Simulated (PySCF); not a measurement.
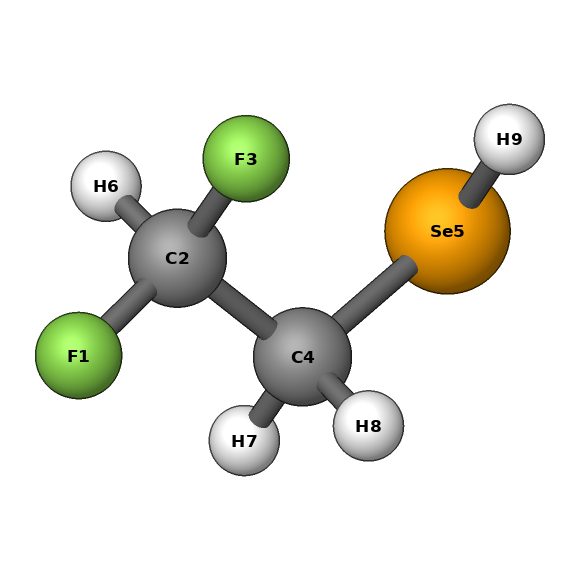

The questions are on IAO charges. The geometry was computed by an optimisation with PBE0-D3(BJ)/def2-SVP. No frequency run is at hand to confirm it as a minimum. Properties computed with PBE0/pcSseg-1, gas phase (PySCF 2.14.0).

Give the IAO charges atom by atom.

| atom | value (e) |
| --- | --- |
| F1 | −0.30 |
| C2 | 0.45 |
| F3 | −0.31 |
| C4 | −0.41 |
| Se5 | 0.02 |
| H6 | 0.14 |
| H7 | 0.17 |
| H8 | 0.17 |
| H9 | 0.06 |

Run time: the PBE0/pcSseg-1 NMR shielding run behind this (9 atoms in its input) needed 11 s of wall time on one thread of Arm Neoverse V1, with a peak memory of 0.59 GiB. The host was shared, so the time is rough.
